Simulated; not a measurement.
```sh
dft run in.yaml --threads 2 --pin off --events-out ev --progress --plain --max-ram 4352MiB
```

```yaml
crystal:
  periodic: [false, false, false]
  atoms:
    - {symbol: O, position_ang: [-1.778980, -0.923995, -0.293403]}
    - {symbol: C, position_ang: [-0.613426, -0.965497, 0.006322]}
    - {symbol: Si, position_ang: [0.461347, 0.639247, -0.007798]}
    - {symbol: H, position_ang: [-0.154996, -1.941551, 0.294015]}
    - {symbol: H, position_ang: [0.433645, 1.194068, -1.383564]}
    - {symbol: H, position_ang: [-0.144525, 1.601628, 0.945178]}
    - {symbol: H, position_ang: [1.858135, 0.328100, 0.393651]}
basis:
  gaussian: {orbitals: def2-TZVPP}
total_charge: 1
magnetization: {spin_polarized: true, initial_magnetization: 1}
hamiltonian: {xc: pbe, dispersion: d4}
```

Geometry: the geometry of the neutral molecule.

Describe the molecule in this file.

The species is CH4OSi(+). It is an open-shell species. Coordination: 1 C trigonal planar; 1 Si tetrahedral.

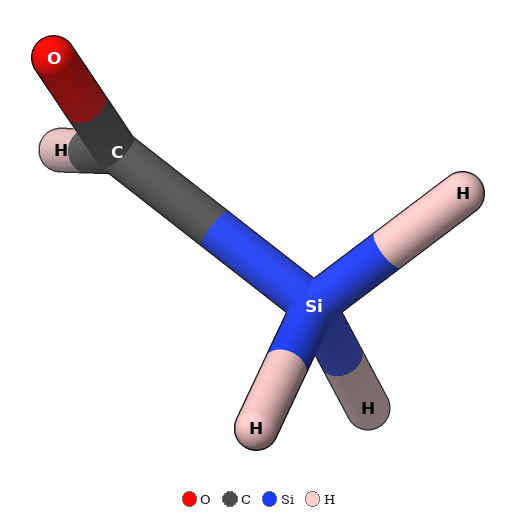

Time and hardware: the PBE-D4/def2-TZVPP run behind this (7 atoms in its input) needed 2.8 s of wall time on 2 threads of AMD EPYC 7B13. The host was shared, and the program was a development build.
